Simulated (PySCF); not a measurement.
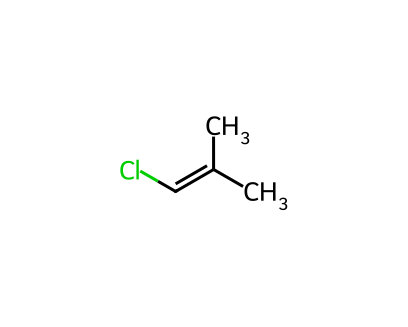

Skeletal drawing of a molecule.

Question: Give its SMILES.

Answer: CC(C)=CCl

Question: What is the molecular formula?

Answer: C4H7Cl.

Question: An optimisation with GFN2-xTB gave a structure of which point group?

Answer: Cs.

The parts below concern this one geometry. Atoms keep their numbers from picture to picture. Computed geometry: GFN2-xTB optimisation. No frequency run is at hand to confirm it as a minimum.

Geometry

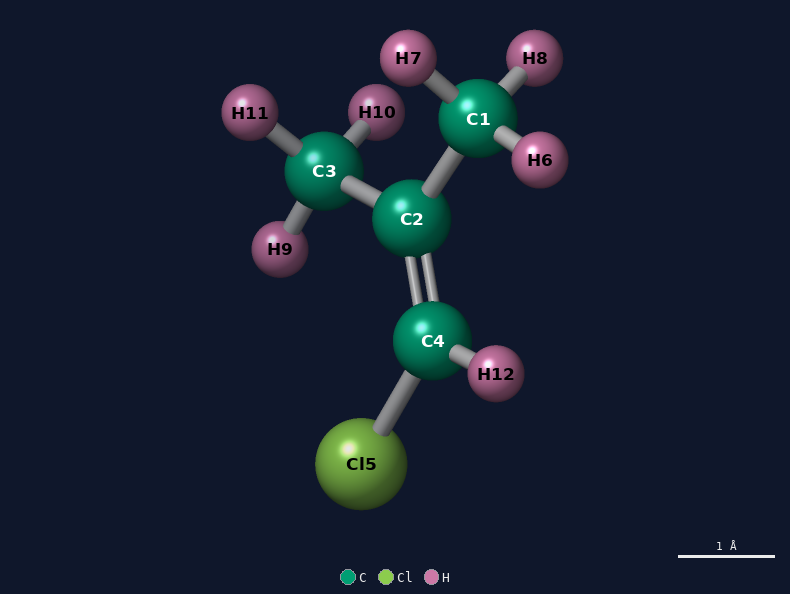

Atoms carry their numbers in the input. No frequency run is at hand to confirm it as a minimum.

Give the bond lengths.

| bond | length (Å) | order |
| --- | --- | --- |
| C1–C2 | 1.499 | single |
| C1–H6 | 1.086 | single |
| C1–H7 | 1.089 | single |
| C1–H8 | 1.089 | single |
| C2–C3 | 1.496 | single |
| C2–C4 | 1.325 | double |
| C3–H9 | 1.086 | single |
| C3–H10 | 1.089 | single |
| C3–H11 | 1.090 | single |
| C4–Cl5 | 1.727 | single |
| C4–H12 | 1.078 | single |

Excitation

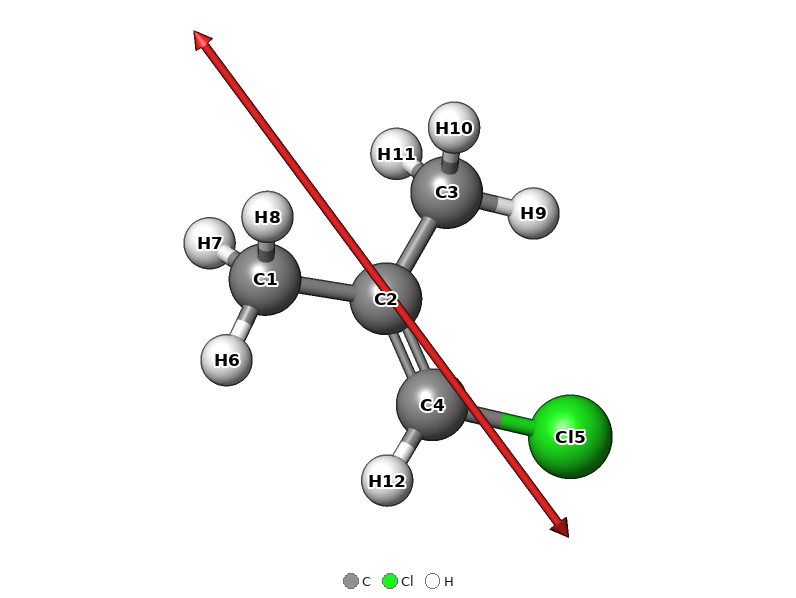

The double arrow shows the direction of the transition dipole to excited singlet state 3 (its length means nothing). No frequency run is at hand to confirm it as a minimum. Level of theory: TDDFT PBE0/def2-SVPD, vertical, gas phase, core orbitals frozen in the response (PySCF 2.14.0).

Question: Where does the transition lie, and how strong is it?

Answer: 6.71 eV (185 nm), oscillator strength 0.38, mainly HOMO → LUMO (weight 0.95); transition dipole 3.88 D.

Quadrupole coupling

No frequency run is at hand to confirm it as a minimum. Electric field gradients from the ground-state density, PBE0/pcSseg-1 (PySCF 2.14.0), non-relativistic apart from any core potentials.

Give the largest field-gradient component, the quadrupole coupling constant and the asymmetry for 35Cl at Cl5 (Q = −81.7 mb).

| atom | V_zz (a.u.) | e²qQ/h (MHz) | η |
| --- | --- | --- | --- |
| Cl5 | 3.762 | −72.2 | 0.10 |

NMR shielding

The questions are on isotropic NMR shieldings of the C atoms. No frequency run is at hand to confirm it as a minimum. Level of theory: GIAO PBE0/pcSseg-1 NMR shielding, non-relativistic, gas phase (PySCF 2.14.0).

Give the isotropic NMR shieldings of the C atoms atom by atom.

```
atom  σ (ppm)
  C1    161.6
  C2     43.7
  C3    166.6
  C4     63.1
```

Polarisability

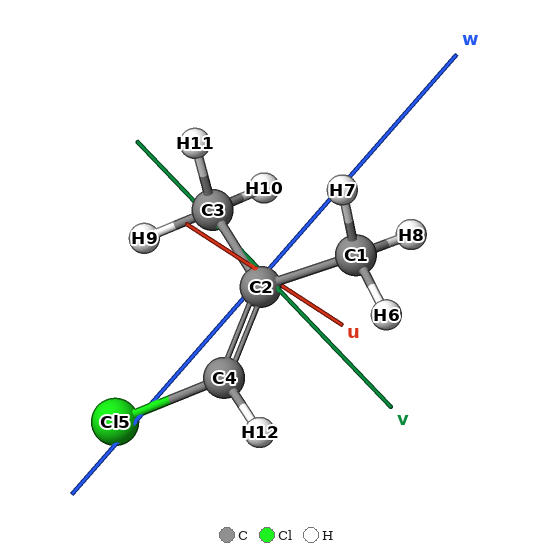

The lines u, v and w are the principal axes of the static dipole polarisability. No frequency run is at hand to confirm it as a minimum. Method: PBE0/def2-SVPD (PySCF 2.14.0).

Question: Along which axis is the molecule most polarisable, and along which least?

Answer: Most along w (close to the long direction C1···Cl5), least along u.

Question: Give the three principal values.

Answer: u 47.7, v 61.3, w 85.1 bohr³; mean 64.7, anisotropy 32.7 bohr³.

Wall-clock times with 12 atoms in the input: PBE0/pcSseg-1 NMR shielding, 15 s; TDDFT PBE0/def2-SVPD, 23 s. They ran on one thread of Arm Neoverse N1. The times give a sense of scale, and aren't a controlled comparison. The hosts were shared, so the times are rough.
